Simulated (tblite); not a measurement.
# Run report: C3H11BrO2Si2, geometry relaxation

C3H11BrO2Si2, computed with GFN2-xTB geometry optimisation, gas phase (tblite 0.8.0).

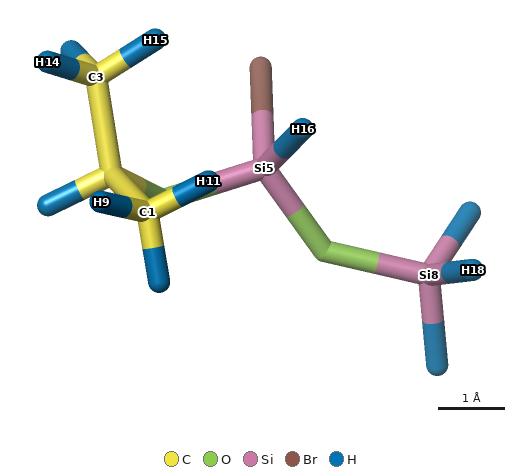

**Figure 1.** The starting structure (stick view, seen at a tilt; atoms are numbered from 1 in the order of the input).

Summary:

```tsv
quantity	value
outcome	converged
total energy	−760.3059 eV
hardware	1 CPU thread, shared host
wall time	1.4 s
peak memory	0.19 GiB
```

Input:
```
{"job": {"xc": "GFN2-xTB", "basis": "xTB", "kind": "relax"}, "charge": 0, "multiplicity": 1}
C     -1.488800    -1.555800     0.634200
C     -1.632200    -0.534100    -0.511400
C     -2.512200     0.640700    -0.124700
O     -0.368300    -0.150300    -1.063000
Si     0.777600     0.729100    -0.241400
Br     0.722600     2.797200    -1.029400
O      2.275800     0.092100    -0.500500
Si     3.795400     0.203400     0.152600
H     -2.471000    -1.968500     0.902700
H     -0.844000    -2.379300     0.345800
H     -1.071900    -1.104100     1.534200
H     -2.141000    -1.064100    -1.319900
H     -2.592900     1.356300    -0.948600
H     -3.528100     0.302900     0.115900
H     -2.136600     1.199000     0.740000
H      0.475000     0.755000     1.213900
H      4.267300     1.603300     0.081200
H      3.747100    -0.234300     1.567800
H      4.716200    -0.679300    -0.594700
```

The first line tells a small driver script what to run in tblite; the rest is the geometry in Å.

Launch command:
```bash
OMP_NUM_THREADS=1 python <driver script> task.json out
```

The program's output:
```
step      E/eV     max force
  0    -759.93745    1.563
  1    -760.01569    0.852
  2    -760.07448    0.706
  3    -760.10168    0.417
  4    -760.12215    0.485
  5    -760.13370    0.453
  6    -760.15712    0.411
  7    -760.17873    0.446
  8    -760.19728    0.331
  9    -760.20745    0.237
 10    -760.21589    0.318
 11    -760.22263    0.339
 12    -760.22873    0.257
 13    -760.23297    0.141
 14    -760.23579    0.125
 15    -760.23848    0.163
 16    -760.24104    0.136
 17    -760.24289    0.098
 18    -760.24432    0.084
 19    -760.24577    0.131
 20    -760.24743    0.140
 21    -760.24914    0.100
 22    -760.25061    0.091
 23    -760.25190    0.096
 24    -760.25311    0.121
 25    -760.25408    0.088
 26    -760.25481    0.074
 27    -760.25551    0.070
 28    -760.25639    0.093
 29    -760.25758    0.097
 30    -760.25901    0.104
 31    -760.26045    0.105
 32    -760.26183    0.103
 33    -760.26315    0.116
 34    -760.26444    0.099
 35    -760.26590    0.110
 36    -760.26781    0.123
 37    -760.27008    0.178
 38    -760.27231    0.170
 39    -760.27407    0.090
 40    -760.27531    0.084
 41    -760.27654    0.126
 42    -760.27797    0.145
 43    -760.27903    0.089
 44    -760.27958    0.057
 45    -760.27995    0.064
 46    -760.28042    0.099
 47    -760.28114    0.091
 48    -760.28192    0.046
 49    -760.28227    0.036
 50    -760.28227    0.036
 51    -760.28242    0.029
 52    -760.28276    0.028
 53    -760.28283    0.027
 54    -760.28305    0.033
 55    -760.28319    0.030
 56    -760.28334    0.030
 57    -760.28345    0.028
 58    -760.28357    0.026
 59    -760.28371    0.029
 60    -760.28388    0.035
 61    -760.28406    0.037
 62    -760.28422    0.027
 63    -760.28438    0.029
 64    -760.28455    0.036
 65    -760.28475    0.041
 66    -760.28499    0.047
 67    -760.28528    0.044
 68    -760.28557    0.039
 69    -760.28587    0.041
 70    -760.28618    0.049
 71    -760.28654    0.050
 72    -760.28697    0.045
 73    -760.28741    0.048
 74    -760.28782    0.046
 75    -760.28826    0.054
 76    -760.28884    0.053
 77    -760.28962    0.076
 78    -760.29050    0.082
 79    -760.29129    0.067
 80    -760.29189    0.059
 81    -760.29235    0.046
 82    -760.29277    0.043
 83    -760.29318    0.046
 84    -760.29359    0.055
 85    -760.29404    0.055
 86    -760.29453    0.045
 87    -760.29503    0.061
 88    -760.29554    0.070
 89    -760.29607    0.060
 90    -760.29670    0.057
 91    -760.29745    0.069
 92    -760.29833    0.070
 93    -760.29921    0.124
 94    -760.30017    0.094
 95    -760.30096    0.046
 96    -760.30140    0.047
 97    -760.30178    0.061
 98    -760.30215    0.061
 99    -760.30246    0.040
100    -760.30270    0.033
101    -760.30290    0.033
102    -760.30309    0.040
103    -760.30325    0.036
104    -760.30335    0.028
105    -760.30342    0.020
106    -760.30350    0.020
107    -760.30360    0.026
108    -760.30370    0.023
109    -760.30376    0.017
110    -760.30379    0.016
111    -760.30383    0.018
112    -760.30387    0.021
113    -760.30393    0.018
114    -760.30397    0.012
115    -760.30401    0.015
116    -760.30405    0.017
117    -760.30411    0.018
118    -760.30417    0.017
119    -760.30424    0.019
120    -760.30430    0.021
121    -760.30437    0.028
122    -760.30443    0.026
123    -760.30448    0.019
124    -760.30453    0.017
125    -760.30461    0.024
126    -760.30472    0.029
127    -760.30483    0.023
128    -760.30489    0.018
129    -760.30493    0.011
130    -760.30496    0.013
131    -760.30499    0.012
132    -760.30502    0.009
133    -760.30504    0.010
134    -760.30506    0.012
135    -760.30508    0.012
136    -760.30510    0.009
137    -760.30512    0.010
138    -760.30514    0.010
139    -760.30516    0.012
140    -760.30518    0.012
141    -760.30521    0.014
142    -760.30525    0.016
143    -760.30530    0.024
144    -760.30535    0.030
145    -760.30541    0.027
146    -760.30547    0.022
147    -760.30553    0.019
148    -760.30557    0.016
149    -760.30560    0.021
150    -760.30563    0.016
151    -760.30567    0.013
152    -760.30569    0.011
153    -760.30572    0.013
154    -760.30574    0.013
155    -760.30577    0.014
156    -760.30580    0.010
157    -760.30581    0.010
158    -760.30583    0.010
159    -760.30585    0.009
160    -760.30586    0.008
161    -760.30587    0.007
162    -760.30588    0.006
163    -760.30589    0.008
164    -760.30590    0.006
165    -760.30590    0.005
166    -760.30591    0.004
167    -760.30591    0.004
168    -760.30591    0.005
169    -760.30592    0.004
170    -760.30592    0.005
171    -760.30592    0.004
172    -760.30592    0.004
```

Trajectory as extended XYZ (Å, eV, eV/Å), 6 of the 12 frames kept, from step=0 to step=172:
```
19
Properties=species:S:1:pos:R:3:forces:R:3 step=0 energy=-759.93745
C    -1.4888   -1.5558    0.6342   -0.1820   0.2200   0.1680
C    -1.6322   -0.5341   -0.5114    0.2020  -0.5320   0.0550
C    -2.5122    0.6407   -0.1247   -0.2240   0.5800   0.1680
O    -0.3683   -0.1503   -1.0630    0.5630   0.7170   1.2690
Si    0.7776    0.7291   -0.2414   -0.3440  -1.0610  -0.2710
Br    0.7226    2.7972   -1.0294    0.0800  -0.4490   0.1550
O     2.2758    0.0921   -0.5005   -0.4090   0.5560   0.4710
Si    3.7954    0.2034    0.1526    0.0770  -0.0130  -0.0140
H    -2.4710   -1.9685    0.9027    0.2630   0.1980  -0.2210
H    -0.8440   -2.3793    0.3458    0.0510   0.0180  -0.1490
H    -1.0719   -1.1041    1.5342   -0.0020   0.0890  -0.1170
H    -2.1410   -1.0641   -1.3199    0.0860  -0.0130  -0.3320
H    -2.5929    1.3563   -0.9486    0.0880  -0.1840   0.0480
H    -3.5281    0.3029    0.1159    0.3500  -0.0480  -0.0860
H    -2.1366    1.1990    0.7400    0.0780  -0.2570  -0.1330
H     0.4750    0.7550    1.2139    0.3070   0.1640  -0.6450
H     4.2673    1.6033    0.0812   -0.2830  -0.2700  -0.0290
H     3.7471   -0.2343    1.5678   -0.1750   0.1200  -0.3350
H     4.7162   -0.6793   -0.5947   -0.5250   0.1650  -0.0020
19
Properties=species:S:1:pos:R:3:forces:R:3 step=31 energy=-760.26045
C    -1.5264   -1.5893    0.6321   -0.0160  -0.0070   0.0270
C    -1.5783   -0.5721   -0.4995   -0.0210  -0.0280  -0.0360
C    -2.4509    0.6266   -0.1600   -0.0220   0.0250   0.0140
O    -0.2766   -0.1723   -0.8346   -0.0010   0.0100  -0.0250
Si    0.7581    0.7725   -0.0750    0.0080  -0.0360   0.0170
Br    0.7586    2.7533   -1.0120   -0.0190   0.0210  -0.0510
O     2.1904    0.1125   -0.3516    0.0370   0.0170   0.0250
Si    3.7447    0.2105    0.1180    0.0400  -0.0220   0.0010
H    -2.5166   -1.9918    0.8222   -0.0310   0.0070   0.0190
H    -0.8614   -2.4057    0.3619    0.0150   0.0050   0.0030
H    -1.1498   -1.1174    1.5358   -0.0080  -0.0020   0.0470
H    -1.9712   -1.0621   -1.3975   -0.0010  -0.0070  -0.1050
H    -2.4490    1.3397   -0.9809    0.0230   0.0050  -0.0100
H    -3.4727    0.3081    0.0229   -0.0170  -0.0170   0.0030
H    -2.0706    1.1236    0.7288   -0.0190   0.0150   0.0370
H     0.5549    1.0141    1.3386   -0.0010  -0.0210   0.0580
H     4.1427    1.6116   -0.0182    0.0210  -0.0780   0.0210
H     3.7641   -0.2325    1.5145    0.0300   0.0620  -0.0420
H     4.4003   -0.7199   -0.7906   -0.0190   0.0510  -0.0030
19
Properties=species:S:1:pos:R:3:forces:R:3 step=62 energy=-760.28422
C    -1.6350   -1.6223    0.6404    0.0070   0.0090   0.0000
C    -1.5547   -0.5922   -0.4813    0.0050   0.0030   0.0120
C    -2.4462    0.6108   -0.2002    0.0060  -0.0070  -0.0090
O    -0.2163   -0.2138   -0.6711   -0.0090  -0.0020  -0.0090
Si    0.7511    0.8189    0.0644   -0.0080  -0.0180  -0.0020
Br    0.7076    2.7211   -1.0336   -0.0040  -0.0070   0.0180
O     2.2181    0.2084   -0.1145   -0.0090  -0.0140   0.0020
Si    3.8328    0.2305    0.0562    0.0000  -0.0040  -0.0040
H    -2.6470   -2.0093    0.7246    0.0190   0.0050   0.0010
H    -0.9530   -2.4446    0.4376   -0.0200  -0.0020  -0.0080
H    -1.3477   -1.1611    1.5832   -0.0190  -0.0060   0.0080
H    -1.8576   -1.0575   -1.4301    0.0070   0.0120   0.0230
H    -2.3261    1.3616   -0.9781   -0.0090  -0.0090  -0.0020
H    -3.4864    0.2979   -0.1681    0.0070   0.0200  -0.0100
H    -2.1837    1.0581    0.7569   -0.0050  -0.0090  -0.0160
H     0.4921    1.1245    1.4575    0.0100   0.0000   0.0010
H     4.2744    1.6056   -0.1538    0.0120   0.0070  -0.0040
H     4.0798   -0.2187    1.4242    0.0070   0.0120   0.0140
H     4.2881   -0.7085   -0.9595    0.0030   0.0100  -0.0160
19
Properties=species:S:1:pos:R:3:forces:R:3 step=109 energy=-760.30376
C    -1.8084   -1.5609    0.7177    0.0020   0.0050   0.0000
C    -1.5472   -0.6405   -0.4690    0.0030   0.0040  -0.0040
C    -2.3578    0.6444   -0.3676   -0.0060   0.0040   0.0010
O    -0.1707   -0.3785   -0.5746    0.0010  -0.0020   0.0040
Si    0.8085    0.5672    0.2566   -0.0070   0.0010   0.0060
Br    0.6625    2.6355   -0.4749    0.0000   0.0020   0.0020
O     2.2737    0.0392   -0.1096   -0.0080   0.0150   0.0020
Si    3.8666    0.3714   -0.0880   -0.0020  -0.0020  -0.0040
H    -2.8521   -1.8620    0.7361    0.0040   0.0010  -0.0070
H    -1.1838   -2.4478    0.6436   -0.0020   0.0020   0.0060
H    -1.5725   -1.0435    1.6449   -0.0040  -0.0090   0.0110
H    -1.8081   -1.1626   -1.3992    0.0100  -0.0030  -0.0070
H    -2.1180    1.3138   -1.1902    0.0050  -0.0010  -0.0020
H    -3.4192    0.4162   -0.4019   -0.0080  -0.0080   0.0020
H    -2.1384    1.1540    0.5684   -0.0050   0.0080   0.0020
H     0.6277    0.6300    1.6944    0.0050  -0.0060  -0.0100
H     4.0384    1.7921   -0.3780    0.0050  -0.0050  -0.0020
H     4.3058    0.0531    1.2684    0.0030   0.0000   0.0020
H     4.3833   -0.5118   -1.1224    0.0040  -0.0050  -0.0030
19
Properties=species:S:1:pos:R:3:forces:R:3 step=140 energy=-760.30518
C    -1.8243   -1.5553    0.7231    0.0030  -0.0030  -0.0020
C    -1.5396   -0.6409   -0.4636    0.0000  -0.0070   0.0060
C    -2.3615    0.6392   -0.3900    0.0020  -0.0040   0.0010
O    -0.1632   -0.3708   -0.5424   -0.0010  -0.0020  -0.0050
Si    0.8125    0.5733    0.2939    0.0000   0.0050  -0.0100
Br    0.6245    2.6579   -0.3813    0.0050  -0.0050   0.0070
O     2.2780    0.0791   -0.1153    0.0050  -0.0040   0.0040
Si    3.8779    0.3721   -0.1136   -0.0030   0.0000  -0.0010
H    -2.8638   -1.8716    0.7083    0.0080   0.0080   0.0030
H    -1.1869   -2.4351    0.6764    0.0020   0.0090   0.0010
H    -1.6263   -1.0296    1.6551   -0.0050  -0.0050  -0.0080
H    -1.7742   -1.1726   -1.3959   -0.0040   0.0040   0.0040
H    -2.1107    1.3009   -1.2155   -0.0020   0.0040   0.0000
H    -3.4207    0.4028   -0.4398    0.0020  -0.0080  -0.0040
H    -2.1627    1.1609    0.5441   -0.0020   0.0040  -0.0010
H     0.6579    0.5900    1.7349   -0.0040   0.0020   0.0070
H     4.0793    1.7830   -0.4303    0.0000   0.0000  -0.0020
H     4.3263    0.0662    1.2434   -0.0010   0.0000  -0.0060
H     4.3678   -0.5405   -1.1367   -0.0050   0.0000   0.0050
19
Properties=species:S:1:pos:R:3:forces:R:3 step=172 energy=-760.30592
C    -1.8286   -1.5347    0.7318    0.0000   0.0020  -0.0010
C    -1.5326   -0.6387   -0.4655    0.0000   0.0030  -0.0020
C    -2.3649    0.6365   -0.4265    0.0000   0.0000   0.0000
O    -0.1577   -0.3584   -0.5314    0.0000   0.0010   0.0020
Si    0.8153    0.5505    0.3465    0.0010  -0.0010   0.0020
Br    0.6257    2.6628   -0.2346   -0.0010   0.0000  -0.0010
O     2.2821    0.0749   -0.0791   -0.0010  -0.0020   0.0020
Si    3.8787    0.3777   -0.1443   -0.0010   0.0010   0.0010
H    -2.8616   -1.8691    0.6997   -0.0010   0.0000   0.0000
H    -1.1743   -2.4029    0.7171    0.0000  -0.0020  -0.0030
H    -1.6624   -0.9882    1.6575   -0.0010   0.0010   0.0010
H    -1.7501   -1.1871   -1.3921    0.0000   0.0000   0.0000
H    -2.0939    1.2939   -1.2492    0.0000  -0.0030   0.0010
H    -3.4200    0.3904   -0.5078    0.0020   0.0000   0.0030
H    -2.1993    1.1683    0.5085    0.0000  -0.0010  -0.0010
H     0.6605    0.5042    1.7870    0.0000  -0.0010  -0.0030
H     4.0585    1.7801   -0.5081    0.0010  -0.0010   0.0000
H     4.3765    0.1095    1.2033    0.0000   0.0020  -0.0020
H     4.3383   -0.5606   -1.1581    0.0000  -0.0010   0.0010
```

Hardware used: one thread of Arm Neoverse V2. The machine was shared with other jobs.
